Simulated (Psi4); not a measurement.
## Excited-state calculation, with input and output: BNH₄ (part 1 of 2)

BNH₄, SMILES BN, computed with EOM-CC2/6-311G**, RHF (Psi4 1.11).

The geometry comes from this level: PBE0-D4/def2-TZVP.

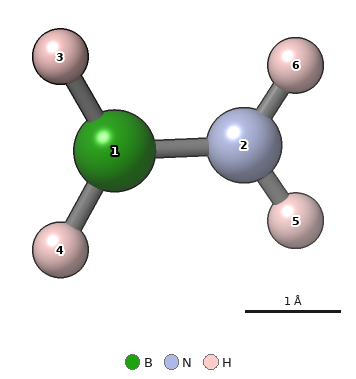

The structure (ball-and-stick view, seen at a tilt; atoms are numbered from 1 in the order of the input).

## Input (bh4n.py)
```python
import psi4

psi4.set_memory(1600000000)
psi4.set_num_threads(1)
psi4.core.set_output_file('run.log', False)

geom = psi4.geometry("""
0 1
B     -0.24226289    -1.28425787    -0.04837699
N      0.27608899     1.28010048     0.02040904
H      0.42670016    -2.58514534     1.67713194
H     -1.34548500    -2.13293388    -1.83152256
H     -0.22979070     2.48253321    -1.36211459
H      1.19430691     2.11913888     1.45754576
units au
symmetry c1
""")

psi4.set_options({
    'basis': '6-311G**',
    'puream': True,
    'scf_type': 'pk',
    'num_frozen_docc': 2,
    'roots_per_irrep': [2],
})

E, wfn = psi4.energy('eom-cc2', molecule=geom, return_wfn=True)
print('E =', round(E, 9))
```

Run on 1 thread of Intel Xeon (Granite Rapids), 16 GiB of memory available, shared host.

Launched with:
```bash
python bh4n.py
```

## The program's output
```
=> Loading Basis Set <=

    Name: 6-311G**
    Role: ORBITAL
    Keyword: BASIS

         ---------------------------------------------------------
                                   SCF
                              RHF Reference
                        1 Threads,   1525 MiB Core
         ---------------------------------------------------------

  ==> Geometry <==

    Molecular point group: c1
    Full point group: C1

    Geometry (in Bohr), charge = 0, multiplicity = 1:

       Center              X                  Y                   Z               Mass
    ------------   -----------------  -----------------  -----------------  -----------------
         B           -0.285130655605    -1.410592988249    -0.037833265074    11.009305360000
         N            0.233221224395     1.153765361751     0.030952764926    14.003074004430
         H            0.383832394395    -2.711480458249     1.687675664926     1.007825032230
         H           -1.388352765605    -2.259268998249    -1.820978835074     1.007825032230
         H           -0.272658465605     2.356198091751    -1.351570865074     1.007825032230
         H            1.151439144395     1.992803761751     1.468089484926     1.007825032230

  Running in c1 symmetry.

  Rotational constants: A =      4.63645  B =      0.92433  C =      0.77069 [cm^-1]
  Rotational constants: A = 138997.27358  B =  27710.84608  C =  23104.64580 [MHz]
  Nuclear repulsion =   32.316093054913715

  Charge       = 0
  Multiplicity = 1
  Electrons    = 16
  Nalpha       = 8
  Nbeta        = 8

  ==> Algorithm <==

  SCF Algorithm Type is PK.
  DIIS enabled.
  MOM disabled.
  Fractional occupation disabled.
  Guess Type is SAD.
  Energy threshold   = 1.00e-08
  Density threshold  = 1.00e-08
  Integral threshold = 1.00e-12

  ==> Primary Basis <==

  Basis Set: 6-311G**
    Blend: 6-311G**
    Number of shells: 32
    Number of basis functions: 60
    Number of Cartesian functions: 62
    Spherical Harmonics?: true
    Max angular momentum: 2

  ==> Integral Setup <==

  Using in-core PK algorithm.
   Calculation information:
      Number of atoms:                   6
      Number of AO shells:              32
      Number of primitives:             58
      Number of atomic orbitals:        62
      Number of basis functions:        60

      Integral cutoff                 1.00e-12
      Number of threads:                 1

  Performing in-core PK
  Using 3350730 doubles for integral storage.
  We computed 139394 shell quartets total.
  Whereas there are 139656 unique shell quartets.

  ==> DiskJK: Disk-Based J/K Matrices <==

    J tasked:                  Yes
    K tasked:                  Yes
    wK tasked:                  No
    Memory [MiB]:             1144
    Schwarz Cutoff:          1E-12

  Minimum eigenvalue in the overlap matrix is 7.7104736455E-03.
  Reciprocal condition number of the overlap matrix is 1.3771578438E-03.
    Using symmetric orthogonalization.

  ==> Pre-Iterations <==

  SCF Guess: Superposition of Atomic Densities via on-the-fly atomic UHF (no occupation information).

   -------------------------
    Irrep   Nso     Nmo
   -------------------------
     A         60      60
   -------------------------
    Total      60      60
   -------------------------

  ==> Iterations <==

                        Total Energy        Delta E     RMS |[F,P]|

   @RHF iter SAD:   -80.71828394327255   -8.07183e+01   0.00000e+00
   @RHF iter   1:   -81.44387749704276   -7.25594e-01   6.52692e-03 ADIIS/DIIS
   @RHF iter   2:   -81.49971809907274   -5.58406e-02   3.39240e-03 ADIIS/DIIS
   @RHF iter   3:   -81.51604684807614   -1.63287e-02   5.02845e-04 ADIIS/DIIS
   @RHF iter   4:   -81.51667670595944   -6.29858e-04   1.15059e-04 ADIIS/DIIS
   @RHF iter   5:   -81.51671097663747   -3.42707e-05   1.91394e-05 DIIS
   @RHF iter   6:   -81.51671261097249   -1.63434e-06   4.41459e-06 DIIS
   @RHF iter   7:   -81.51671271144755   -1.00475e-07   1.00379e-06 DIIS
   @RHF iter   8:   -81.51671271760505   -6.15749e-09   2.44048e-07 DIIS
   @RHF iter   9:   -81.51671271789775   -2.92701e-10   3.82401e-08 DIIS
   @RHF iter  10:   -81.51671271790521   -7.46070e-12   4.76214e-09 DIIS
  Energy and wave function converged.

  ==> Post-Iterations <==

    Orbital Energies [Eh]
    ---------------------

    Doubly Occupied:

       1A    -15.552071     2A     -7.582389     3A     -1.160089
       4A     -0.716314     5A     -0.683484     6A     -0.551778
       7A     -0.460716     8A     -0.437857

    Virtual:

       9A      0.150507    10A      0.159799    11A      0.201250
      12A      0.229179    13A      0.280102    14A      0.299370
      15A      0.401949    16A      0.419688    17A      0.478146
      18A      0.554694    19A      0.617779    20A      0.691265
      21A      0.740567    22A      0.840424    23A      0.859295
      24A      0.918134    25A      0.983478    26A      1.073637
      27A      1.128498    28A      1.144472    29A      1.279814
      30A      1.384546    31A      1.437091    32A      1.565161
      33A      1.836157    34A      1.840462    35A      1.888746
      36A      1.947108    37A      1.953899    38A      2.020349
      39A      2.160725    40A      2.216667    41A      2.231449
      42A      2.287933    43A      2.431532    44A      2.440372
      45A      2.631218    46A      2.770096    47A      2.804176
      48A      2.805121    49A      2.880465    50A      2.966036
      51A      3.048812    52A      3.069851    53A      3.182491
      54A      3.364992    55A      3.656602    56A      4.215812
      57A      5.167059    58A      5.253470    59A     15.533198
      60A     37.024024

    Final Occupation by Irrep:
              A
    DOCC [     8 ]
    NA   [     8 ]
    NB   [     8 ]

  @RHF Final Energy:   -81.51671271790521

   => Energetics <=

    Nuclear Repulsion Energy =             32.3160930549137149
    One-Electron Energy =                -173.3762184882400561
    Two-Electron Energy =                  59.5434127154211197
    Total Energy =                        -81.5167127179052216

Computation Completed

Properties will be evaluated at   0.000000,   0.000000,   0.000000 [a0]

Properties computed using the SCF density matrix

 Multipole Moments:

 ------------------------------------------------------------------------------------
     Multipole            Electronic (a.u.)      Nuclear  (a.u.)        Total (a.u.)
 ------------------------------------------------------------------------------------

 L = 1.  Multiply by 2.5417464519 to convert [e a0] to [Debye]
 Dipole X            :          0.0613146            0.0811556            0.1424702
 Dipole Y            :          0.3038106            0.4016450            0.7054555
 Dipole Z            :          0.0081771            0.0107185            0.0188956
 Magnitude           :                                                    0.7199461

 ------------------------------------------------------------------------------------

	total time  =          0 seconds =       0.00 minutes
 MINTS: Wrapper to libmints.

   Calculation information:
      Number of threads:                 1
      Number of atoms:                   6
      Number of AO shells:              32
      Number of SO shells:              32
      Number of primitives:             58
      Number of atomic orbitals:        62
      Number of basis functions:        60

      Number of irreps:                  1
      Integral cutoff                 1.00e-12
      Number of functions per irrep: [  60 ]

 OEINTS: Overlap, kinetic, potential, dipole, and quadrupole integrals
         stored in file 35.

      Computing two-electron integrals...done
      Computed 1647964 non-zero two-electron integrals.
        Stored in file 33.

	Wfn Parameters:
	--------------------
	Wavefunction         = CC2
	Number of irreps     = 1
	Number of MOs        = 60
	Number of active MOs = 58
	AO-Basis             = NONE
	Semicanonical        = false
	Reference            = RHF
	Print Level          = 1

	IRREP	# MOs	# FZDC	# DOCC	# SOCC	# VIRT	# FZVR
	-----	-----	------	------	------	------	------
	 A	   60	    2	    6	    0	    52	    0
	Transforming integrals...
	IWL integrals will be deleted.
	(OO|OO)...
	Presorting SO-basis two-electron integrals.
	Sorting File: SO Ints (nn|nn) nbuckets = 1
	Constructing frozen core operators
	Starting first half-transformation.
	Sorting half-transformed integrals.
	First half integral transformation complete.
	Starting second half-transformation.
	Two-electron integral transformation complete.
	(OO|OV)...
	Starting second half-transformation.
	Two-electron integral transformation complete.
	(OO|VV)...
	Starting second half-transformation.
	Two-electron integral transformation complete.
	(OV|OO)...
	Starting first half-transformation.
	Sorting half-transformed integrals.
	First half integral transformation complete.
	Starting second half-transformation.
	Two-electron integral transformation complete.
	(OV|OV)...
	Starting second half-transformation.
	Two-electron integral transformation complete.
	(OV|VV)...
	Starting second half-transformation.
	Two-electron integral transformation complete.
	(VV|OO)...
	Starting first half-transformation.
	Sorting half-transformed integrals.
	First half integral transformation complete.
	Starting second half-transformation.
	Two-electron integral transformation complete.
	(VV|OV)...
	Starting second half-transformation.
	Two-electron integral transformation complete.
	(VV|VV)...
	Starting second half-transformation.
	Two-electron integral transformation complete.
	Frozen core energy     =    -80.18330450250301

	Size of irrep 0 of <ab|cd> integrals:      7.312 (MW) /     58.493 (MB)
	Total:                                     7.312 (MW) /     58.493 (MB)

	Size of irrep 0 of <ia|bc> integrals:      0.844 (MW) /      6.749 (MB)
	Total:                                     0.844 (MW) /      6.749 (MB)

	Size of irrep 0 of tijab amplitudes:       0.097 (MW) /      0.779 (MB)
	Total:                                     0.097 (MW) /      0.779 (MB)

	Nuclear Rep. energy          =     32.31609305491371
	SCF energy                   =    -81.51671271790521
	One-electron energy          =    -59.27852915141004
	Two-electron energy          =     25.62902788109383
	Reference energy             =    -81.51671271790551

	total time  =          0 seconds =       0.00 minutes
            **************************
            *                        *
            *        CCENERGY        *
            *                        *
            **************************

    Nuclear Rep. energy (wfn)     =   32.316093054913715
    SCF energy          (wfn)     =  -81.516712717905207
    Reference energy    (file100) =  -81.516712717905506
```

Time and hardware: the Psi4 run behind this (6 atoms in its input) took 5.1 s of wall time on one thread of Intel Xeon 6975P-C (Granite Rapids). The machine was shared with other jobs.
